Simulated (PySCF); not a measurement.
# Si2NH6F: geometry relaxation

The run: geometry relaxation of Si2NH6F. Method and program: PBE0-D3(BJ)/def2-SVPD geometry optimisation, gas phase (PySCF 2.14.0).

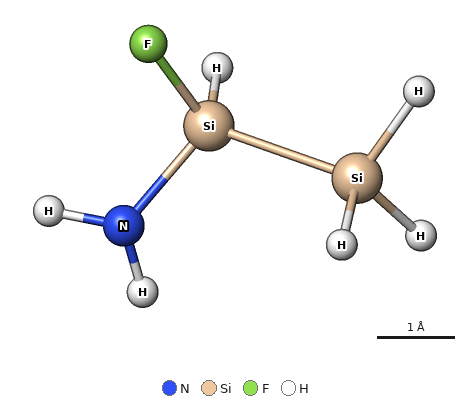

Fig. 1: The starting structure (ball-and-stick view, seen at a tilt). Bond lengths as drawn: F–Si 1.62 Å, H–N 1.01 Å, H–Si 1.47 Å, N–Si 1.72 Å and Si–Si 2.29 Å.

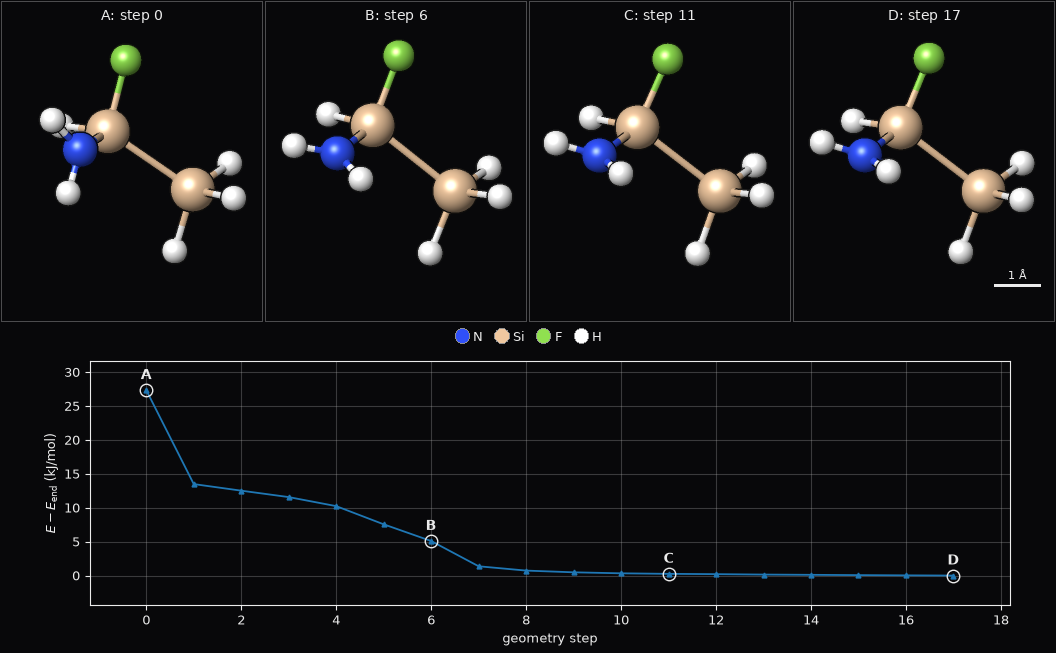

Fig. 2: Frames of the relaxation (ball-and-stick view, seen at a tilt) above the curves, on which the letters mark them (steps are counted from 0).

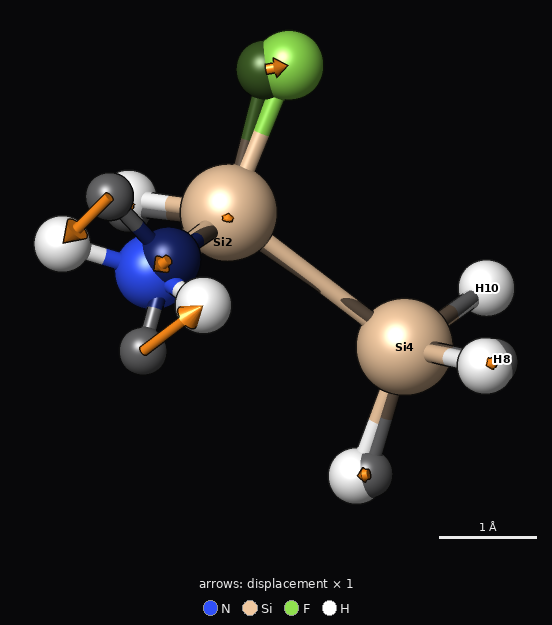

Fig. 3: Start (faint) and end (solid) with the displacements as orange arrows, at true length (ball-and-stick view, seen at a tilt). The two geometries are laid on each other by the best rigid fit. The atom that moves furthest after the best rigid fit is H6 (0.90 Å). By element the largest moves are H 0.90 Å, F 0.25 Å, N 0.23 Å, Si 0.09 Å. Among the contacts that change: Si2–Si4 2.295 → 2.341 Å, Si2–F3 1.618 → 1.653 Å, Si4–H8 1.466 → 1.496 Å, Si2–H7 1.469 → 1.489 Å. Among the angles that change: N1–Si2–F3 101.6° → 113.5°, N1–Si2–H7 114.9° → 107.5°, Si2–Si4–H8 114.4° → 109.1°. After 17 geometry steps the energy has fallen by 27.3 kJ/mol. The largest force component goes from 0.81 to 0.017 eV/Å. (Atoms are counted from 1 in the order of the input.)

The input and output of the run follow.

**Input**
```
{"job": {"xc": "PBE0", "basis": "def2-SVPD", "d3": "d3bj", "grid": 2, "kind": "geom"}, "charge": 0, "multiplicity": 1}
N      0.047132    -0.974072     1.467887
Si    -0.731545    -0.394480     0.049098
F     -2.006233     0.383239     0.671724
Si     0.666124     1.054316    -1.052224
H     -0.510694    -1.369251     2.208340
H      0.933410    -1.444250     1.408750
H     -1.418434    -1.423407    -0.742547
H      1.419934     1.953298    -0.173187
H      1.661587     0.311442    -1.836937
H     -0.061282     1.903164    -2.000905
```

The first line tells a small driver script what to run in PySCF; the rest is the geometry in Å.

Launched with:
```bash
OMP_NUM_THREADS=1 python <driver script> task.json out
```

**The program's output**
```
step   0  E = -736.57414576  max force = 0.015836
step   1  E = -736.57942130  max force = 0.003104
step   2  E = -736.57979106  max force = 0.001673
step   3  E = -736.58015141  max force = 0.002062
step   4  E = -736.58065923  max force = 0.004258
step   5  E = -736.58168079  max force = 0.006833
step   6  E = -736.58261909  max force = 0.005507
step   7  E = -736.58403803  max force = 0.003035
step   8  E = -736.58428022  max force = 0.001699
step   9  E = -736.58437685  max force = 0.001019
step  10  E = -736.58443295  max force = 0.000730
step  11  E = -736.58446351  max force = 0.000697
step  12  E = -736.58447993  max force = 0.000393
step  13  E = -736.58450343  max force = 0.000345
step  14  E = -736.58451807  max force = 0.000573
step  15  E = -736.58453412  max force = 0.000693
step  16  E = -736.58454779  max force = 0.000551
step  17  E = -736.58455910  max force = 0.000322
optimisation converged
```

**Trajectory as extended XYZ (Å, eV, eV/Å), 18 frames, from step=0 to step=17**
```
10
Properties=species:S:1:pos:R:3:forces:R:3 step=0 energy=-20043.20341
N     0.0471   -0.9741    1.4679    0.2850  -0.0602  -0.0666
Si   -0.7316   -0.3945    0.0491    0.0041  -0.4750   0.6317
F    -2.0062    0.3832    0.6717   -0.8143   0.7805   0.2723
Si    0.6661    1.0543   -1.0522    0.2619   0.1927  -0.3600
H    -0.5107   -1.3693    2.2083   -0.1932  -0.1025   0.1383
H     0.9334   -1.4443    1.4087    0.3631  -0.0653   0.0479
H    -1.4184   -1.4234   -0.7426    0.0007  -0.3458  -0.5629
H     1.4199    1.9533   -0.1732    0.1593   0.2209   0.5086
H     1.6616    0.3114   -1.8369    0.3361  -0.3794  -0.2626
H    -0.0613    1.9032   -2.0009   -0.4028   0.2341  -0.3467
10
Properties=species:S:1:pos:R:3:forces:R:3 step=1 energy=-20043.34697
N     0.0677   -1.0152    1.4558   -0.1422  -0.0737   0.0471
Si   -0.7744   -0.3336    0.1151   -0.0307   0.0036  -0.1596
F    -2.0373    0.5333    0.7314    0.1536  -0.1159  -0.0435
Si    0.6552    1.0789   -1.0953    0.0242  -0.0076   0.0713
H    -0.4469   -1.5491    2.1467    0.0659  -0.0196  -0.0169
H     1.0240   -1.3355    1.3795   -0.0002   0.1059   0.0041
H    -1.4194   -1.3320   -0.7992   -0.0956   0.0486   0.1068
H     1.3754    1.9697   -0.1368    0.0260   0.0522  -0.0626
H     1.6558    0.2630   -1.8536   -0.0055   0.0006   0.0314
H    -0.1284    1.8908   -2.0740    0.0045   0.0060   0.0219
10
Properties=species:S:1:pos:R:3:forces:R:3 step=2 energy=-20043.35703
N     0.0609   -1.0190    1.4517   -0.0781  -0.0773  -0.0126
Si   -0.7767   -0.3407    0.1072    0.0121   0.0070  -0.0421
F    -2.0331    0.5221    0.7310    0.0289   0.0009  -0.0126
Si    0.6594    1.0795   -1.0903    0.0192  -0.0189   0.0396
H    -0.4423   -1.5632    2.1420    0.0362  -0.0269  -0.0151
H     1.0265   -1.3097    1.3835    0.0295   0.0860   0.0205
H    -1.4450   -1.3324   -0.7923   -0.0499   0.0140   0.0373
H     1.3879    1.9816   -0.1486   -0.0001   0.0174  -0.0267
H     1.6580    0.2610   -1.8463    0.0087  -0.0056   0.0094
H    -0.1239    1.8910   -2.0684   -0.0065   0.0034   0.0022
10
Properties=species:S:1:pos:R:3:forces:R:3 step=3 energy=-20043.36684
N     0.0531   -1.0277    1.4404   -0.0071  -0.0899  -0.0848
Si   -0.7869   -0.3456    0.0999    0.0659   0.0068   0.0931
F    -2.0331    0.5198    0.7322   -0.0815   0.1060   0.0130
Si    0.6642    1.0747   -1.0807    0.0019  -0.0268  -0.0359
H    -0.4236   -1.6040    2.1218    0.0068  -0.0359  -0.0131
H     1.0385   -1.2455    1.3911    0.0264   0.0760   0.0377
H    -1.4856   -1.3260   -0.7844    0.0004  -0.0175  -0.0163
H     1.3995    1.9918   -0.1598   -0.0179  -0.0123   0.0257
H     1.6624    0.2485   -1.8287    0.0091  -0.0005  -0.0049
H    -0.1167    1.8843   -2.0622   -0.0039  -0.0059  -0.0146
10
Properties=species:S:1:pos:R:3:forces:R:3 step=4 energy=-20043.38065
N     0.0457   -1.0473    1.4173    0.0481  -0.1110  -0.1518
Si   -0.8058   -0.3459    0.0964    0.1071   0.0160   0.2190
F    -2.0365    0.5316    0.7381   -0.1575   0.1962   0.0292
Si    0.6683    1.0638   -1.0682   -0.0276  -0.0191  -0.1186
H    -0.3807   -1.6893    2.0710   -0.0239  -0.0407  -0.0109
H     1.0525   -1.1246    1.4139    0.0237   0.0662   0.0554
H    -1.5429   -1.3095   -0.7703    0.0502  -0.0579  -0.0554
H     1.4077    1.9984   -0.1691   -0.0319  -0.0393   0.0779
H     1.6678    0.2242   -1.7992    0.0070   0.0035  -0.0165
H    -0.1044    1.8689   -2.0604    0.0048  -0.0139  -0.0282
10
Properties=species:S:1:pos:R:3:forces:R:3 step=5 energy=-20043.40845
N     0.0536   -1.1138    1.3394    0.1427  -0.1504  -0.2032
Si   -0.8417   -0.3380    0.0993    0.1070   0.0543   0.3513
F    -2.0301    0.5764    0.7687   -0.2000   0.3509   0.0723
Si    0.6717    1.0416   -1.0490   -0.1101   0.0262  -0.2613
H    -0.2266   -1.9202    1.8756   -0.1365  -0.0577   0.0073
H     0.9957   -0.8265    1.5544    0.0571   0.0476   0.0726
H    -1.6622   -1.2647   -0.7210    0.1711  -0.1841  -0.1211
H     1.4156    2.0117   -0.1920   -0.0523  -0.0761   0.1666
H     1.6758    0.1723   -1.7364   -0.0076   0.0033  -0.0298
H    -0.0801    1.8316   -2.0694    0.0286  -0.0140  -0.0547
10
Properties=species:S:1:pos:R:3:forces:R:3 step=6 energy=-20043.43398
N     0.0695   -1.1484    1.3051    0.1665  -0.0909  -0.1218
Si   -0.8428   -0.3252    0.1110    0.0440   0.0336   0.2716
F    -2.0077    0.6174    0.7904   -0.1191   0.2832   0.0644
Si    0.6650    1.0424   -1.0565   -0.1118   0.0465  -0.2303
H    -0.1698   -2.0078    1.7752   -0.1613  -0.0386  -0.0083
H     0.9324   -0.7578    1.6523    0.0501   0.0214   0.0638
H    -1.6730   -1.2587   -0.6910    0.1604  -0.1655  -0.1151
H     1.4019    2.0198   -0.2002   -0.0497  -0.0745   0.1490
H     1.6730    0.1644   -1.7255   -0.0078   0.0007  -0.0312
H    -0.0767    1.8244   -2.0911    0.0286  -0.0159  -0.0420
10
Properties=species:S:1:pos:R:3:forces:R:3 step=7 energy=-20043.47259
N     0.0994   -1.2028    1.2788    0.1561   0.1510   0.1149
Si   -0.8125   -0.2864    0.1517   -0.0924  -0.0861  -0.1181
F    -1.9241    0.7386    0.8289    0.0984  -0.1426  -0.0356
Si    0.6341    1.0589   -1.1053    0.0124   0.0143   0.0400
H    -0.1906   -2.0953    1.6560   -0.0585   0.0795  -0.0285
H     0.8554   -0.7878    1.8099   -0.0637  -0.0903  -0.0063
H    -1.5877   -1.2810   -0.6442   -0.0662   0.0754   0.0303
H     1.3366    2.0105   -0.1884    0.0112   0.0006  -0.0273
H     1.6501    0.1806   -1.7596    0.0140   0.0119  -0.0169
H    -0.0891    1.8351   -2.1581   -0.0112  -0.0136   0.0473
10
Properties=species:S:1:pos:R:3:forces:R:3 step=8 energy=-20043.47919
N     0.0886   -1.1859    1.2995    0.0873   0.0419  -0.0489
Si   -0.8116   -0.3005    0.1383   -0.0197  -0.0404  -0.0001
F    -1.9370    0.7066    0.8118    0.0259  -0.0269  -0.0329
Si    0.6423    1.0542   -1.1011    0.0129  -0.0095   0.0108
H    -0.2295   -2.0477    1.7205   -0.0265   0.0284  -0.0004
H     0.9026   -0.8042    1.7620   -0.0580  -0.0247   0.0271
H    -1.5966   -1.2792   -0.6662   -0.0190   0.0207   0.0398
H     1.3527    1.9970   -0.1825    0.0071  -0.0029  -0.0064
H     1.6551    0.1888   -1.7790    0.0016   0.0129  -0.0077
H    -0.0949    1.8414   -2.1338   -0.0117   0.0005   0.0188
10
Properties=species:S:1:pos:R:3:forces:R:3 step=9 energy=-20043.48181
N     0.0985   -1.1920    1.2913    0.0372  -0.0182  -0.0327
Si   -0.8028   -0.3064    0.1337   -0.0157   0.0183  -0.0056
F    -1.9205    0.7054    0.8091   -0.0124   0.0358   0.0056
Si    0.6469    1.0525   -1.1049    0.0063  -0.0094  -0.0097
H    -0.2239   -2.0578    1.6982   -0.0524  -0.0268   0.0247
H     0.8680   -0.7915    1.8076    0.0289   0.0210   0.0246
H    -1.6094   -1.2773   -0.6544    0.0214  -0.0336  -0.0053
H     1.3605    1.9966   -0.1907    0.0027  -0.0085   0.0104
H     1.6598    0.1985   -1.7969   -0.0066   0.0090  -0.0065
H    -0.1056    1.8422   -2.1233   -0.0093   0.0124  -0.0057
10
Properties=species:S:1:pos:R:3:forces:R:3 step=10 energy=-20043.48334
N     0.1004   -1.1960    1.2942    0.0108  -0.0375  -0.0192
Si   -0.7948   -0.3080    0.1328   -0.0085   0.0190  -0.0123
F    -1.9079    0.7126    0.8036   -0.0119   0.0194  -0.0002
Si    0.6482    1.0521   -1.1120    0.0077  -0.0070   0.0036
H    -0.2462   -2.0514    1.7054   -0.0166  -0.0034   0.0201
H     0.8634   -0.7996    1.8240    0.0108   0.0187   0.0099
H    -1.6006   -1.2839   -0.6509    0.0118  -0.0193   0.0014
H     1.3642    1.9878   -0.1907    0.0061  -0.0025  -0.0007
H     1.6584    0.2076   -1.8185   -0.0047   0.0033  -0.0051
H    -0.1135    1.8492   -2.1184   -0.0056   0.0093   0.0024
10
Properties=species:S:1:pos:R:3:forces:R:3 step=11 energy=-20043.48417
N     0.1006   -1.1993    1.2983   -0.0115  -0.0358  -0.0108
Si   -0.7873   -0.3117    0.1296    0.0001   0.0129  -0.0009
F    -1.8983    0.7177    0.7922   -0.0082   0.0024  -0.0065
Si    0.6519    1.0499   -1.1182    0.0043  -0.0014   0.0083
H    -0.2707   -2.0391    1.7220    0.0121   0.0111   0.0127
H     0.8571   -0.8026    1.8380   -0.0047   0.0145  -0.0027
H    -1.5917   -1.2938   -0.6485    0.0052  -0.0032   0.0022
H     1.3757    1.9747   -0.1919    0.0066  -0.0014  -0.0048
H     1.6555    0.2155   -1.8450   -0.0039  -0.0035  -0.0041
H    -0.1210    1.8591   -2.1069   -0.0002   0.0045   0.0066
10
Properties=species:S:1:pos:R:3:forces:R:3 step=12 energy=-20043.48462
N     0.0992   -1.1991    1.3013   -0.0145  -0.0202  -0.0069
Si   -0.7850   -0.3149    0.1263    0.0021   0.0075   0.0095
F    -1.8978    0.7181    0.7812   -0.0047  -0.0058  -0.0080
Si    0.6552    1.0469   -1.1203    0.0010   0.0016   0.0051
H    -0.2825   -2.0278    1.7380    0.0182   0.0119   0.0062
H     0.8525   -0.7972    1.8419   -0.0093   0.0090  -0.0050
H    -1.5866   -1.3009   -0.6497    0.0022   0.0031   0.0000
H     1.3881    1.9626   -0.1920    0.0058  -0.0030  -0.0029
H     1.6513    0.2159   -1.8610   -0.0037  -0.0060  -0.0038
H    -0.1229    1.8668   -2.0960    0.0030   0.0020   0.0058
10
Properties=species:S:1:pos:R:3:forces:R:3 step=13 energy=-20043.48526
N     0.0957   -1.1948    1.3064   -0.0071   0.0130   0.0016
Si   -0.7844   -0.3204    0.1201   -0.0007   0.0008   0.0177
F    -1.9040    0.7152    0.7600   -0.0002  -0.0133  -0.0056
Si    0.6613    1.0398   -1.1216   -0.0037   0.0036  -0.0032
H    -0.2950   -2.0059    1.7675    0.0138   0.0044  -0.0047
H     0.8435   -0.7781    1.8441   -0.0093  -0.0019  -0.0031
H    -1.5789   -1.3128   -0.6550   -0.0004   0.0064  -0.0030
H     1.4140    1.9365   -0.1907    0.0042  -0.0061   0.0019
H     1.6403    0.2097   -1.8855   -0.0033  -0.0069  -0.0033
H    -0.1209    1.8812   -2.0757    0.0066  -0.0001   0.0018
10
Properties=species:S:1:pos:R:3:forces:R:3 step=14 energy=-20043.48566
N     0.0931   -1.1881    1.3099    0.0022   0.0295   0.0072
Si   -0.7868   -0.3229    0.1166   -0.0044  -0.0005   0.0128
F    -1.9135    0.7109    0.7469    0.0007  -0.0115  -0.0017
Si    0.6646    1.0343   -1.1215   -0.0047   0.0018  -0.0074
H    -0.2963   -1.9920    1.7843    0.0041  -0.0030  -0.0097
H     0.8371   -0.7596    1.8437   -0.0049  -0.0080   0.0006
H    -1.5748   -1.3192   -0.6599   -0.0003   0.0031  -0.0022
H     1.4325    1.9159   -0.1886    0.0035  -0.0068   0.0037
H     1.6302    0.1998   -1.8978   -0.0029  -0.0052  -0.0025
H    -0.1145    1.8912   -2.0640    0.0065   0.0007  -0.0007
10
Properties=species:S:1:pos:R:3:forces:R:3 step=15 energy=-20043.48609
N     0.0902   -1.1768    1.3141    0.0094   0.0356   0.0125
Si   -0.7916   -0.3236    0.1138   -0.0065   0.0006  -0.0005
F    -1.9274    0.7054    0.7345    0.0003  -0.0047   0.0024
Si    0.6675    1.0277   -1.1217   -0.0040  -0.0019  -0.0080
H    -0.2931   -1.9779    1.7976   -0.0066  -0.0102  -0.0116
H     0.8293   -0.7360    1.8448    0.0017  -0.0112   0.0042
H    -1.5707   -1.3252   -0.6645    0.0005  -0.0030   0.0013
H     1.4540    1.8900   -0.1860    0.0030  -0.0055   0.0030
H     1.6163    0.1839   -1.9088   -0.0021  -0.0025  -0.0015
H    -0.1027    1.9029   -2.0543    0.0043   0.0027  -0.0018
10
Properties=species:S:1:pos:R:3:forces:R:3 step=16 energy=-20043.48647
N     0.0873   -1.1639    1.3190    0.0086   0.0283   0.0160
Si   -0.7964   -0.3222    0.1124   -0.0046   0.0012  -0.0121
F    -1.9407    0.7019    0.7249   -0.0002   0.0030   0.0039
Si    0.6697    1.0214   -1.1232   -0.0019  -0.0047  -0.0048
H    -0.2899   -1.9665    1.8047   -0.0103  -0.0117  -0.0107
H     0.8215   -0.7150    1.8497    0.0052  -0.0100   0.0040
H    -1.5669   -1.3304   -0.6659    0.0009  -0.0070   0.0051
H     1.4745    1.8639   -0.1850    0.0026  -0.0028   0.0004
H     1.6016    0.1667   -1.9189   -0.0014  -0.0003  -0.0008
H    -0.0890    1.9144   -2.0481    0.0011   0.0041  -0.0010
10
Properties=species:S:1:pos:R:3:forces:R:3 step=17 energy=-20043.48677
N     0.0836   -1.1502    1.3256   -0.0010   0.0129   0.0150
Si   -0.8004   -0.3190    0.1119    0.0005  -0.0003  -0.0165
F    -1.9515    0.7020    0.7160    0.0003   0.0090   0.0028
Si    0.6722    1.0149   -1.1266    0.0005  -0.0045  -0.0002
H    -0.2900   -1.9562    1.8083   -0.0063  -0.0089  -0.0071
H     0.8134   -0.6975    1.8589    0.0062  -0.0053   0.0016
H    -1.5631   -1.3356   -0.6633    0.0002  -0.0070   0.0066
H     1.4959    1.8372   -0.1867    0.0022   0.0000  -0.0025
H     1.5863    0.1490   -1.9311   -0.0010   0.0007  -0.0008
H    -0.0746    1.9257   -2.0435   -0.0017   0.0034   0.0011
```

**Key numbers**

| quantity | value |
| --- | --- |
| outcome | converged |
| total energy | −736.584559 hartree |
| dipole moment | 2.04 D |
| point group | C1 |
| hardware | 1 CPU thread, shared host |
| wall time | 4 min |
| peak memory | 0.63 GiB |

Hardware used: one thread of Arm Neoverse N1. The machine was shared with other jobs.
